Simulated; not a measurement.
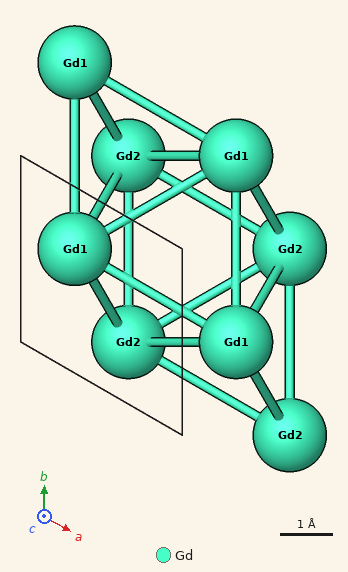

Crystalline Gd (built on the hcp type), before the relaxation. The picture is a ball-and-stick view of the cell of the calculation, repeated 2 × 2 × 1 with one cell outlined, seen along the c axis.

Computed with an electronic-structure code, DFT LDA, scalar-relativistic, plane waves, PAW.

Input
```yaml
crystal:
  lattice:
    - [3.64, 0.0, 0.0]
    - [-1.82, 3.1523324698, 0.0]
    - [0.0, 0.0, 5.78032]
  atoms:
    - { symbol: Gd, position: [0.3333333333, 0.6666666667, 0.75], spin: 7.0 }
    - { symbol: Gd, position: [0.6666666667, 0.3333333333, 0.25], spin: 7.0 }
basis:
  ecutwfc: 420
  ecutrho_ratio: 4
kpoints:
  mp_grid: { grid: [14, 14, 8] }
hamiltonian:
  xc: lda
scf:
  occupations: { method: gaussian, width: 0.05 }
output:
  forces: true
  stress: true
  eigenvalues: true
  populations: true
magnetization:
  spin_polarized: true
relax:
  f_tol: 0.01
  max_steps: 60
  cell: { stress_tol: 0.15 }
```

Predict the outcome.

Over 3 accepted moves (4 points after the start) the energy falls by 50.7 meV per atom. All forces vanish by symmetry, so only the cell relaxes. The pressure goes from −3.87 to −0.01 GPa. The SCF was repeated once at an unchanged geometry on a basis and grid sized afresh for the cell, which shifted the energy by 0.8 meV per atom at most. No atom moves by more than 0.005 Å relative to the cell. Cell: a = b 3.640 → 3.485 Å (−4.3 %), c 5.780 → 5.575 Å (−3.6 %). Volume −11.6 %. Some distances before and after: Gd1–Gd1 3.640 → 3.485 Å, Gd1–Gd2 3.573 → 3.438 Å. The space group stays P6_3/mmc (No. 194). The run may lie on a higher electronic state than the lowest, so the end point isn't shown to be the ground-state structure.

Final geometry:

```xyz
2
Lattice="3.4853 0.0000 0.0000 -1.7426 3.0183 0.0000 0.0000 0.0000 5.5745" Properties=species:S:1:pos:R:3 pbc="T T T"
Gd    0.0000    2.0122    4.1809
Gd    1.7426    1.0061    1.3936
```

After the run, drawn alike:

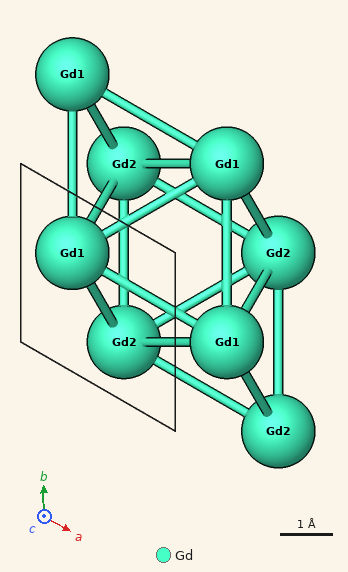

Run time: the LDA cell relaxation behind this (2 atoms in its input) took 32 s of wall time on 4 threads (processor not recorded). The program was a development build.
